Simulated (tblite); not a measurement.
# Geometry relaxation of C₃H₁₁BN₂Si (part 1 of 3)

The run: geometry relaxation of C₃H₁₁BN₂Si. Method and program: GFN2-xTB geometry optimisation, gas phase (tblite 0.8.0).

It belongs to a series of runs on one base structure; here: constitutional isomer.

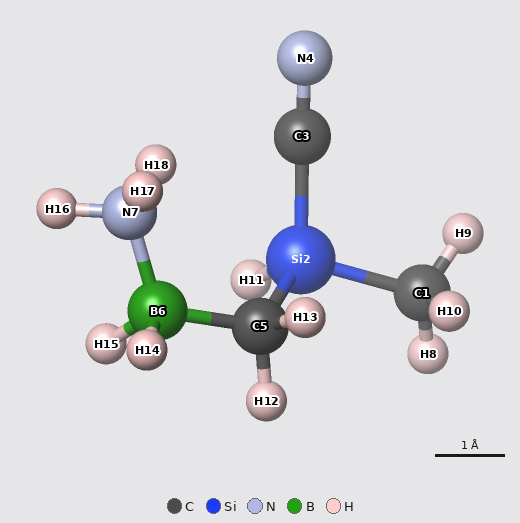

Figure 1. The structure as given in the input (ball-and-stick view, seen at a tilt; atoms are numbered from 1 in the order of the input).

The input:
```
{"job": {"kind": "relax", "xc": "GFN2-xTB", "basis": "xTB"}, "charge": 0, "multiplicity": 1}
C     -2.736500    -0.147700     0.000700
Si    -1.009200    -0.108000     0.691400
C     -0.733400     1.605100     1.237600
N     -0.560800     2.711200     1.552700
C      0.109200    -0.649200    -0.649500
B      1.642300    -0.717700    -0.291200
N      2.240900     0.534000     0.304500
H     -3.185000    -1.135100     0.081800
H     -3.353600     0.669300     0.434900
H     -2.618900     0.074800    -1.084500
H     -1.006900    -1.018800     1.868600
H     -0.202200    -1.698700    -0.929200
H     -0.029800    -0.045900    -1.557100
H      2.227600    -0.914400    -1.316800
H      1.887300    -1.627900     0.412600
H      3.103900     0.240700     0.862600
H      2.574000     1.206000    -0.423100
H      1.642500     1.028900     0.998100
```

The first line tells a small driver script what to run in tblite; the rest is the geometry in Å.

Launched with:
```bash
OMP_NUM_THREADS=1 python <driver script> task.json out
```

The program's output:
```
step      E/eV     max force
  0    -564.54494    3.655
  1    -564.72599    7.790
  2    -564.83553    3.340
  3    -565.00250    1.239
  4    -565.04177    0.535
  5    -565.08684    1.138
  6    -565.12557    0.807
  7    -565.13905    0.345
  8    -565.15500    0.444
  9    -565.16995    0.644
 10    -565.18349    0.506
 11    -565.19324    0.243
 12    -565.20101    0.254
 13    -565.20717    0.368
 14    -565.21243    0.268
 15    -565.21774    0.162
 16    -565.22383    0.268
 17    -565.23082    0.458
 18    -565.23791    0.438
 19    -565.24316    0.194
 20    -565.24631    0.130
 21    -565.24910    0.197
 22    -565.25219    0.234
 23    -565.25568    0.184
 24    -565.25951    0.141
 25    -565.26344    0.157
 26    -565.26754    0.202
 27    -565.27178    0.197
 28    -565.27569    0.136
 29    -565.27908    0.119
 30    -565.28202    0.170
 31    -565.28440    0.161
 32    -565.28613    0.107
 33    -565.28744    0.106
 34    -565.28879    0.141
 35    -565.29051    0.188
 36    -565.29230    0.163
 37    -565.29371    0.084
 38    -565.29475    0.074
 39    -565.29561    0.097
 40    -565.29643    0.101
 41    -565.29712    0.073
 42    -565.29766    0.068
 43    -565.29815    0.078
 44    -565.29870    0.098
 45    -565.29923    0.078
 46    -565.29963    0.069
 47    -565.29989    0.041
 48    -565.30013    0.050
 49    -565.30046    0.053
 50    -565.30094    0.064
 51    -565.30150    0.073
 52    -565.30207    0.066
 53    -565.30262    0.053
 54    -565.30317    0.066
 55    -565.30375    0.077
 56    -565.30437    0.061
 57    -565.30496    0.069
 58    -565.30552    0.051
 59    -565.30613    0.076
 60    -565.30685    0.093
 61    -565.30754    0.071
 62    -565.30802    0.041
 63    -565.30830    0.037
 64    -565.30854    0.044
 65    -565.30890    0.062
 66    -565.30938    0.074
 67    -565.30986    0.050
 68    -565.31022    0.044
 69    -565.31054    0.043
 70    -565.31100    0.084
 71    -565.31166    0.105
 72    -565.31234    0.085
 73    -565.31288    0.087
 74    -565.31344    0.073
 75    -565.31427    0.090
 76    -565.31541    0.129
 77    -565.31773    0.155
 78    -565.32016    0.080
 79    -565.32067    0.129
 80    -565.32149    0.058
 81    -565.32187    0.052
 82    -565.32299    0.050
 83    -565.32328    0.054
 84    -565.32378    0.044
 85    -565.32417    0.040
 86    -565.32479    0.042
 87    -565.32519    0.032
 88    -565.32539    0.029
 89    -565.32552    0.029
 90    -565.32566    0.034
 91    -565.32586    0.037
 92    -565.32609    0.029
 93    -565.32623    0.031
 94    -565.32632    0.028
 95    -565.32644    0.026
 96    -565.32657    0.026
 97    -565.32670    0.027
 98    -565.32681    0.028
 99    -565.32696    0.029
100    -565.32719    0.042
101    -565.32749    0.045
102    -565.32775    0.027
103    -565.32791    0.029
104    -565.32800    0.023
105    -565.32808    0.019
106    -565.32816    0.020
107    -565.32821    0.026
108    -565.32824    0.019
109    -565.32827    0.012
110    -565.32831    0.011
111    -565.32833    0.010
```

Trajectory as extended XYZ (Å, eV, eV/Å), 27 of the 112 frames kept, from step=0 to step=111:
```
18
Properties=species:S:1:pos:R:3:forces:R:3 step=0 energy=-564.54494
C    -2.7365   -0.1477    0.0007   -0.6790   0.9670  -0.9510
Si   -1.0092   -0.1080    0.6914   -0.7470  -1.6020   0.9290
C    -0.7334    1.6051    1.2376    0.5650   2.8110   0.9270
N    -0.5608    2.7112    1.5527   -0.1640  -1.6010  -0.4570
C     0.1092   -0.6492   -0.6495   -0.2940  -0.7660  -1.1780
B     1.6423   -0.7177   -0.2912    0.7180  -2.1060  -1.3770
N     2.2409    0.5340    0.3045    2.2390   2.2290   1.8370
H    -3.1850   -1.1351    0.0818   -0.1960   0.3790   0.1330
H    -3.3536    0.6693    0.4349    0.0820  -0.9330  -0.3190
H    -2.6189    0.0748   -1.0845   -0.4660  -0.1380   0.6320
H    -1.0069   -1.0188    1.8686    0.1940   0.3680   0.0210
H    -0.2022   -1.6987   -0.9292    0.1910   1.0220   0.1550
H    -0.0298   -0.0459   -1.5571   -0.1840  -0.0710   0.1190
H     2.2276   -0.9144   -1.3168    0.3700   0.0340  -0.2090
H     1.8873   -1.6279    0.4126   -0.0390  -0.3170   0.6460
H     3.1039    0.2407    0.8626   -1.2700   0.5170  -1.0030
H     2.5740    1.2060   -0.4231   -0.5340  -0.5420   0.7830
H     1.6425    1.0289    0.9981    0.2130  -0.2500  -0.6870
18
Properties=species:S:1:pos:R:3:forces:R:3 step=4 energy=-565.04177
C    -2.7536   -0.1308   -0.0219   -0.0850   0.1400  -0.1350
Si   -1.0310   -0.1473    0.7130   -0.0220  -0.0370   0.1330
C    -0.7233    1.6268    1.2510    0.0290  -0.3130   0.0180
N    -0.5543    2.7188    1.5544    0.1360   0.2620   0.0660
C     0.1080   -0.6608   -0.6693    0.1110  -0.0290  -0.0600
B     1.6704   -0.7808   -0.3305    0.3010  -0.2890  -0.1440
N     2.2837    0.5804    0.3425   -0.0440   0.0860  -0.0120
H    -3.1985   -1.1124    0.0858   -0.2870   0.1150   0.0180
H    -3.3664    0.6415    0.4265   -0.2860  -0.1730  -0.0530
H    -2.6428    0.0753   -1.0807   -0.3220   0.0550  -0.1110
H    -0.9971   -1.0116    1.8866    0.1150   0.0520   0.3220
H    -0.2023   -1.6766   -0.9346   -0.0570   0.1340  -0.1570
H    -0.0423   -0.0448   -1.5592   -0.1470   0.0110   0.0340
H     2.2596   -0.9168   -1.3404    0.4640  -0.0970  -0.2480
H     1.8884   -1.6464    0.4443    0.0460  -0.1700   0.2450
H     3.0949    0.2521    0.8485    0.1390   0.1710   0.0270
H     2.5615    1.2063   -0.4080   -0.0970   0.0650   0.2150
H     1.6363    1.0332    0.9859    0.0070   0.0180  -0.1560
18
Properties=species:S:1:pos:R:3:forces:R:3 step=9 energy=-565.16995
C    -2.7822   -0.1185   -0.0371   -0.0880  -0.0530   0.0560
Si   -1.0338   -0.1646    0.7237   -0.1910  -0.1380  -0.1390
C    -0.7070    1.6074    1.2736    0.1130   0.5380   0.1150
N    -0.5234    2.7115    1.5519    0.0020  -0.6310  -0.1280
C     0.1379   -0.6691   -0.6712   -0.0640   0.0010   0.0620
B     1.7256   -0.8312   -0.3577   -0.0420   0.1160   0.0330
N     2.2905    0.5730    0.3383    0.1080  -0.0840  -0.0120
H    -3.2655   -1.0857    0.0808    0.0160   0.0070  -0.0480
H    -3.4386    0.6184    0.4163    0.0560   0.0440   0.0170
H    -2.7258    0.0918   -1.1052   -0.0540   0.0060   0.1270
H    -0.9700   -0.9808    1.9553   -0.0020   0.1700  -0.0770
H    -0.2176   -1.6556   -0.9777    0.0350  -0.0760  -0.0440
H    -0.0652   -0.0346   -1.5395    0.1290   0.1160   0.0320
H     2.3680   -0.9514   -1.3608    0.0110  -0.0830   0.2010
H     1.9084   -1.6721    0.4701    0.0960   0.0050  -0.1000
H     3.1197    0.3069    0.8557    0.0320   0.0680   0.0290
H     2.5438    1.2355   -0.3800    0.0320   0.1010  -0.2160
H     1.6264    1.0255    0.9575   -0.1890  -0.1070   0.0920
18
Properties=species:S:1:pos:R:3:forces:R:3 step=13 energy=-565.20717
C    -2.8137   -0.1211   -0.0306   -0.0420   0.0040  -0.0240
Si   -1.0604   -0.1794    0.7036    0.0340   0.0830   0.0070
C    -0.6990    1.5870    1.2694   -0.0770  -0.3020  -0.1950
N    -0.4892    2.6779    1.5525    0.1490   0.2010   0.0960
C     0.1400   -0.6760   -0.6678    0.0350   0.0330  -0.0430
B     1.7359   -0.8240   -0.3509    0.0330  -0.0900   0.0710
N     2.3012    0.5758    0.3280   -0.0770   0.0980   0.0220
H    -3.2961   -1.0872    0.0691   -0.0670  -0.0490   0.0440
H    -3.4575    0.6252    0.4220    0.0110  -0.0020   0.1260
H    -2.7697    0.1013   -1.0926    0.0110   0.0240  -0.0570
H    -0.9626   -0.9304    1.9643   -0.0570  -0.0220   0.0100
H    -0.2116   -1.6574   -1.0045    0.0960   0.0450  -0.0390
H    -0.0417   -0.0082   -1.5166    0.0840   0.0310  -0.0310
H     2.4080   -0.9837   -1.3198   -0.0630   0.0380  -0.1100
H     1.9370   -1.6751    0.4528    0.0020  -0.0290   0.1720
H     3.1322    0.3490    0.8625    0.0200   0.0220  -0.0380
H     2.5361    1.2504   -0.3945   -0.0710  -0.0580   0.0360
H     1.6022    0.9822    0.9471   -0.0220  -0.0280  -0.0460
18
Properties=species:S:1:pos:R:3:forces:R:3 step=17 energy=-565.23082
C    -2.8443   -0.1249   -0.0305    0.0770  -0.0150   0.0450
Si   -1.0778   -0.1849    0.6837    0.0430  -0.1440  -0.0720
C    -0.6990    1.5715    1.2318    0.1230   0.4300   0.0980
N    -0.4327    2.6419    1.5616   -0.0080  -0.3300  -0.1120
C     0.1539   -0.6704   -0.6715    0.0980  -0.0230   0.0440
B     1.7521   -0.8418   -0.3315    0.0000   0.0660  -0.0190
N     2.2972    0.5863    0.3293    0.0040  -0.2390  -0.0400
H    -3.3323   -1.0924    0.0726    0.0020   0.0990  -0.0180
H    -3.4635    0.6238    0.4595    0.0210  -0.0860  -0.0340
H    -2.8002    0.1138   -1.0926   -0.0980  -0.0040   0.0900
H    -0.9760   -0.9017    1.9691   -0.0640  -0.0330  -0.0660
H    -0.1799   -1.6466   -1.0361    0.0080   0.0520  -0.0570
H     0.0024    0.0194   -1.5119    0.0790  -0.0510   0.0340
H     2.4130   -0.9948   -1.3186   -0.0900  -0.0110   0.1050
H     1.9566   -1.6838    0.4924   -0.0510   0.1180  -0.0240
H     3.1422    0.3856    0.8550   -0.0960   0.0640  -0.0060
H     2.5095    1.2523   -0.4047   -0.1000   0.0220   0.0080
H     1.5699    0.9531    0.9364    0.0520   0.0850   0.0260
18
Properties=species:S:1:pos:R:3:forces:R:3 step=21 energy=-565.24910
C    -2.8571   -0.1304   -0.0221    0.0060   0.0110  -0.0060
Si   -1.0818   -0.2002    0.6576    0.0310   0.0840   0.0390
C    -0.6882    1.5665    1.1965    0.0140  -0.1950  -0.0210
N    -0.3721    2.6066    1.5638    0.0820   0.1500  -0.0080
C     0.1769   -0.6704   -0.6711   -0.0590  -0.0250  -0.0470
B     1.7622   -0.8445   -0.3119   -0.0250  -0.0130   0.0030
N     2.2857    0.5739    0.3227   -0.0360   0.1590   0.0340
H    -3.3624   -1.0864    0.0731    0.0330  -0.0390   0.0130
H    -3.4628    0.6113    0.4897    0.0030   0.0100   0.0250
H    -2.8435    0.1251   -1.0780   -0.0490   0.0240  -0.0200
H    -1.0014   -0.8853    1.9582   -0.0290  -0.0880  -0.0240
H    -0.1493   -1.6309   -1.0751   -0.0260  -0.0370  -0.0460
H     0.0591    0.0362   -1.5009    0.0190   0.0140  -0.0020
H     2.4034   -1.0094   -1.2999    0.0900  -0.0650  -0.0130
H     1.9638   -1.6699    0.5221   -0.0390  -0.0010   0.0290
H     3.1378    0.4258    0.8504    0.0190  -0.0230   0.0230
H     2.4652    1.2511   -0.4112   -0.0570  -0.0130  -0.0370
H     1.5557    0.9376    0.9301    0.0240   0.0490   0.0590
18
Properties=species:S:1:pos:R:3:forces:R:3 step=26 energy=-565.26754
C    -2.8651   -0.1291   -0.0174   -0.0330   0.0250   0.0130
Si   -1.0760   -0.2024    0.6404   -0.1070  -0.1440  -0.0930
C    -0.6468    1.5505    1.1847    0.0900   0.1110   0.0800
N    -0.2940    2.5869    1.5368   -0.0210  -0.1200  -0.0840
C     0.1834   -0.6816   -0.6895    0.0320   0.0520   0.0000
B     1.7628   -0.8499   -0.2965   -0.0010  -0.0030   0.0540
N     2.2649    0.5983    0.3307   -0.0190  -0.1370  -0.0250
H    -3.3630   -1.0915    0.0809    0.0780   0.0260   0.0080
H    -3.4592    0.5996    0.5277    0.0000  -0.0090   0.0240
H    -2.9041    0.1459   -1.0691    0.0560   0.0020   0.0300
H    -1.0398   -0.9206    1.9302    0.0260  -0.0060  -0.0710
H    -0.1403   -1.6282   -1.1305   -0.0260   0.0550   0.0290
H     0.1120    0.0536   -1.4975   -0.0900   0.0090  -0.0610
H     2.4290   -1.0472   -1.2714    0.0060   0.0550   0.1500
H     1.9453   -1.6513    0.5628   -0.0090  -0.0240   0.0420
H     3.1291    0.4577    0.8441   -0.0050   0.0590  -0.1250
H     2.3991    1.2519   -0.4323    0.0460   0.0360   0.0450
H     1.5540    0.9637    0.9599   -0.0230   0.0140  -0.0150
18
Properties=species:S:1:pos:R:3:forces:R:3 step=30 energy=-565.28202
C    -2.8797   -0.1220   -0.0116    0.0780   0.0030   0.0200
Si   -1.0849   -0.2182    0.6120    0.0840   0.1020   0.0650
C    -0.6050    1.5250    1.1818   -0.0760  -0.1370  -0.0650
N    -0.2318    2.5634    1.5025    0.0280  -0.0010   0.0010
C     0.1902   -0.6779   -0.7077   -0.0500   0.0230   0.0010
B     1.7585   -0.8528   -0.2674   -0.0450   0.0000   0.0170
N     2.2414    0.6013    0.3295    0.0470   0.0920   0.0060
H    -3.3490   -1.0970    0.0889   -0.0560   0.0440  -0.0250
H    -3.4585    0.5939    0.5659   -0.0310  -0.0450  -0.0380
H    -2.9351    0.1646   -1.0586   -0.0060   0.0200   0.0390
H    -1.0621   -0.9508    1.8908    0.0440  -0.0350  -0.0280
H    -0.1377   -1.6144   -1.1658    0.0230   0.0170   0.0060
H     0.1311    0.0694   -1.5081   -0.0350  -0.0270  -0.0140
H     2.4529   -1.0641   -1.2127    0.0410   0.0190   0.0120
H     1.9276   -1.6439    0.6050   -0.0710   0.0120   0.0590
H     3.1260    0.4938    0.8108    0.0690  -0.0310   0.0070
H     2.3581    1.2564   -0.4366   -0.0400   0.0020  -0.0160
H     1.5492    0.9796    0.9752   -0.0060  -0.0570  -0.0480
18
Properties=species:S:1:pos:R:3:forces:R:3 step=34 energy=-565.28879
C    -2.8755   -0.1184   -0.0054   -0.0580  -0.0090  -0.0030
Si   -1.0792   -0.2184    0.6075   -0.0640  -0.1120  -0.0320
C    -0.5935    1.5077    1.1757    0.0080   0.1380   0.0260
N    -0.2013    2.5438    1.4826   -0.0060  -0.0370   0.0020
C     0.1891   -0.6722   -0.7163    0.0370  -0.0040  -0.0090
B     1.7514   -0.8524   -0.2521    0.0330   0.0400  -0.0080
N     2.2404    0.6111    0.3297    0.0130  -0.0410  -0.0190
H    -3.3496   -1.0913    0.0876   -0.0130  -0.0170  -0.0260
H    -3.4636    0.5838    0.5777    0.0030   0.0250   0.0200
H    -2.9477    0.1782   -1.0475    0.0420   0.0290  -0.0090
H    -1.0617   -0.9756    1.8680    0.0600  -0.0400   0.0320
H    -0.1346   -1.6061   -1.1797    0.0060  -0.0320   0.0200
H     0.1309    0.0724   -1.5180   -0.0010   0.0170  -0.0100
H     2.4700   -1.0684   -1.1799   -0.0140  -0.0300   0.0130
H     1.9015   -1.6347    0.6355   -0.0700   0.0650   0.0020
H     3.1353    0.5056    0.7943   -0.0030   0.0150  -0.0030
H     2.3326    1.2613   -0.4429    0.0020   0.0100  -0.0260
H     1.5470    0.9799    0.9771    0.0250  -0.0160   0.0300
18
Properties=species:S:1:pos:R:3:forces:R:3 step=38 energy=-565.29475
C    -2.8824   -0.1172   -0.0008    0.0130  -0.0010  -0.0010
Si   -1.0818   -0.2330    0.6029   -0.0120   0.0490   0.0170
C    -0.5921    1.5022    1.1692   -0.0210  -0.0630  -0.0010
N    -0.1765    2.5307    1.4702   -0.0150   0.0060   0.0120
C     0.1918   -0.6670   -0.7264   -0.0510   0.0100   0.0140
B     1.7487   -0.8408   -0.2407   -0.0370  -0.0320  -0.0190
N     2.2437    0.6168    0.3244   -0.0260   0.0020   0.0020
H    -3.3573   -1.0914    0.0769   -0.0280   0.0150  -0.0420
H    -3.4677    0.5813    0.5910    0.0240  -0.0150   0.0050
H    -2.9437    0.1985   -1.0389    0.0020   0.0000   0.0170
H    -1.0407   -1.0103    1.8543    0.0340   0.0170  -0.0200
H    -0.1276   -1.6070   -1.1831    0.0450   0.0050  -0.0010
H     0.1266    0.0763   -1.5296    0.0090  -0.0100   0.0060
H     2.4814   -1.0801   -1.1483    0.0020  -0.0680  -0.0300
H     1.8563   -1.6077    0.6640    0.0200   0.0150   0.0230
H     3.1454    0.5169    0.7781   -0.0160   0.0340  -0.0420
H     2.3121    1.2658   -0.4528    0.0270   0.0000   0.0320
H     1.5551    0.9723    0.9836    0.0290   0.0360   0.0280
18
Properties=species:S:1:pos:R:3:forces:R:3 step=43 energy=-565.29815
C    -2.8873   -0.1178    0.0014    0.0010   0.0060  -0.0090
Si   -1.0856   -0.2365    0.5996   -0.0160  -0.0620  -0.0440
C    -0.5932    1.4918    1.1669    0.0100   0.0340   0.0270
N    -0.1639    2.5154    1.4657   -0.0290   0.0000   0.0130
C     0.1891   -0.6637   -0.7297    0.0280  -0.0130  -0.0080
B     1.7420   -0.8427   -0.2355    0.0190   0.0210   0.0400
N     2.2401    0.6211    0.3210    0.0230   0.0140  -0.0130
H    -3.3726   -1.0885    0.0593    0.0110   0.0160  -0.0090
H    -3.4659    0.5765    0.6047    0.0030  -0.0170  -0.0020
H    -2.9458    0.2140   -1.0317   -0.0040   0.0200   0.0060
H    -1.0211   -1.0224    1.8423    0.0040   0.0050   0.0100
H    -0.1127   -1.6065   -1.1900   -0.0290  -0.0040  -0.0070
H     0.1304    0.0791   -1.5331   -0.0040  -0.0020   0.0020
H     2.4828   -1.1077   -1.1330   -0.0440  -0.0120   0.0190
H     1.8384   -1.5886    0.6877    0.0190  -0.0190   0.0080
H     3.1501    0.5338    0.7588    0.0210  -0.0260  -0.0040
H     2.3013    1.2719   -0.4545   -0.0260   0.0190  -0.0160
H     1.5650    0.9771    0.9942    0.0120   0.0200  -0.0130
18
Properties=species:S:1:pos:R:3:forces:R:3 step=47 energy=-565.29989
C    -2.8876   -0.1168    0.0000   -0.0020   0.0070  -0.0080
Si   -1.0857   -0.2440    0.5938   -0.0090   0.0230   0.0290
C    -0.5951    1.4855    1.1711   -0.0120  -0.0350  -0.0170
N    -0.1670    2.5102    1.4670   -0.0190   0.0160   0.0270
C     0.1911   -0.6651   -0.7327   -0.0250  -0.0060   0.0110
B     1.7394   -0.8407   -0.2251   -0.0040  -0.0040   0.0000
N     2.2426    0.6277    0.3176    0.0010  -0.0090  -0.0150
H    -3.3778   -1.0850    0.0462    0.0150  -0.0080  -0.0080
H    -3.4637    0.5711    0.6121   -0.0010  -0.0020   0.0040
H    -2.9453    0.2280   -1.0286   -0.0080   0.0240  -0.0040
H    -1.0084   -1.0297    1.8355   -0.0170  -0.0070   0.0100
H    -0.1108   -1.6078   -1.1939   -0.0010  -0.0020  -0.0070
H     0.1297    0.0784   -1.5355    0.0260  -0.0090   0.0050
H     2.4720   -1.1257   -1.1203    0.0290   0.0180  -0.0010
H     1.8327   -1.5817    0.7029    0.0050   0.0100   0.0170
H     3.1575    0.5352    0.7449    0.0020   0.0020  -0.0200
H     2.2917    1.2794   -0.4588    0.0000  -0.0140  -0.0080
H     1.5758    0.9872    0.9979    0.0200  -0.0030  -0.0140
18
Properties=species:S:1:pos:R:3:forces:R:3 step=51 energy=-565.30150
C    -2.8884   -0.1130   -0.0045   -0.0030   0.0060   0.0150
Si   -1.0900   -0.2478    0.5962    0.0380  -0.0160  -0.0240
C    -0.5995    1.4792    1.1731    0.0140   0.0650   0.0310
N    -0.1821    2.5060    1.4789   -0.0290  -0.0490  -0.0030
C     0.1871   -0.6696   -0.7302    0.0610  -0.0060   0.0000
B     1.7368   -0.8418   -0.2167   -0.0030  -0.0410  -0.0300
N     2.2461    0.6294    0.3084   -0.0010   0.0140   0.0060
H    -3.3755   -1.0832    0.0302   -0.0010  -0.0020  -0.0260
H    -3.4631    0.5650    0.6191   -0.0270   0.0050   0.0120
H    -2.9481    0.2497   -1.0271    0.0070   0.0010   0.0090
H    -1.0053   -1.0372    1.8362   -0.0370   0.0050  -0.0080
H    -0.1120   -1.6101   -1.1990   -0.0010   0.0050   0.0280
H     0.1386    0.0738   -1.5340   -0.0110   0.0040   0.0260
H     2.4716   -1.1343   -1.1105   -0.0030   0.0090   0.0300
H     1.8322   -1.5726    0.7213   -0.0040   0.0270  -0.0190
H     3.1660    0.5354    0.7248    0.0070   0.0070  -0.0320
H     2.2842    1.2811   -0.4682    0.0190  -0.0240  -0.0390
H     1.5926    0.9963    0.9962   -0.0290  -0.0090   0.0260
```

The GFN2-xTB geometry optimisation behind this (18 atoms in its input) took 1.4 s of wall time on one thread of Arm Neoverse N1, with a peak memory of 0.18 GiB. The host was shared with other jobs.
